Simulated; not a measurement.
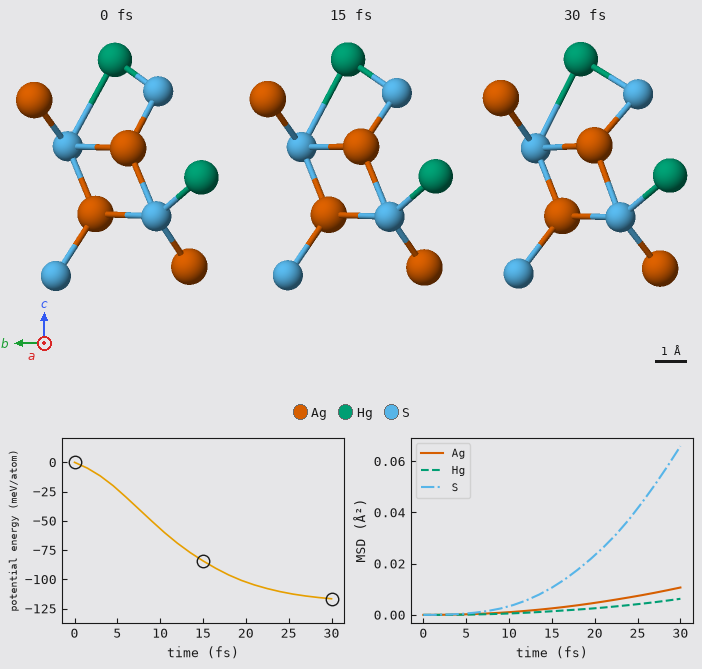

Molecular dynamics of a slab of composition Ag2HgS2 (10 atoms in the cell), 30 fs long. Frames and the history of the run. The picture is a ball-and-stick view of the simulation cell, with the vacuum cut short, seen along the a axis. Bonds to atoms that aren't drawn are left out.

These are results of DFT, PAW plane waves, PBE, not measurements. Settings: plane-wave cutoff 420 eV; k-point mesh 4 × 3 × 1; Fermi-Dirac smearing 0.05 eV; Langevin thermostat (NVT); set temperature 300 K; time step 1.5 fs.

Input
```yaml
crystal:
  lattice:
    - [3.960262, 0.0, 0.0]
    - [-1.896911, -6.169871, 0.0]
    - [0.0, 0.0, 19.957057]
  atoms:
    - { symbol: Ag, position: [0.624148, 0.402357, 0.226942] }
    - { symbol: Ag, position: [0.38467, 0.077695, 0.032886] }
    - { symbol: Ag, position: [0.341753, 0.574967, 0.119202] }
    - { symbol: Ag, position: [0.658466, 0.900257, 0.306014] }
    - { symbol: Hg, position: [0.974467, 0.013751, 0.179298] }
    - { symbol: Hg, position: [0.010936, 0.472194, 0.371854] }
    - { symbol: S, position: [0.211101, 0.242787, 0.320365] }
    - { symbol: S, position: [0.775874, 0.252574, 0.115461] }
    - { symbol: S, position: [0.782607, 0.785252, 0.017593] }
    - { symbol: S, position: [0.196189, 0.722478, 0.230246] }
kpoints:
  mp_grid: { grid: [4, 3, 1] }
magnetization:
  spin_polarized: false
scf:
  occupations: { method: fermi_dirac, width: 0.05 }
hamiltonian:
  pseudopotentials: { kind: paw }
  xc: pbe
basis:
  ecutwfc: 420
md:
  timestep: 1.5
  n_steps: 20
  ensemble: nvt_langevin
  temperature: 300.0
  initial_velocities: maxwell_boltzmann
  seed: 559770
```

Run as
```bash
dft run input.yaml --threads 2 --pin off --max-ram 2560MiB --backend cpu --events-out ev --progress --plain --runs-dir out
```

### What do the frames and curves show?

In the second half of the run the atoms are, in the root-mean-square, this far from where they began (common drift taken out): S 0.19 Å, Ag 0.08 Å, Hg 0.06 Å. The run lasts only 30 fs, too short to tell vibration from diffusion. The mean temperature in the second half is 949 K (standard deviation 81 K). That is above the set 300 K, because the structure releases potential energy faster than the thermostat removes it. The potential energy is still drifting at the end, so the run hasn't reached equilibrium. The potential energy in the second half lies on average 105 meV per atom below the first frame. The first frame is far from relaxed (forces up to 4.9 eV/Å), so much of the motion is the structure settling.

Cost: the run behind this (10 atoms in its input) needed 90 s on 2 threads of Intel Xeon 6975P-C (Granite Rapids), with a peak memory of 1.1 GiB. The host was shared, and the program was a development build.
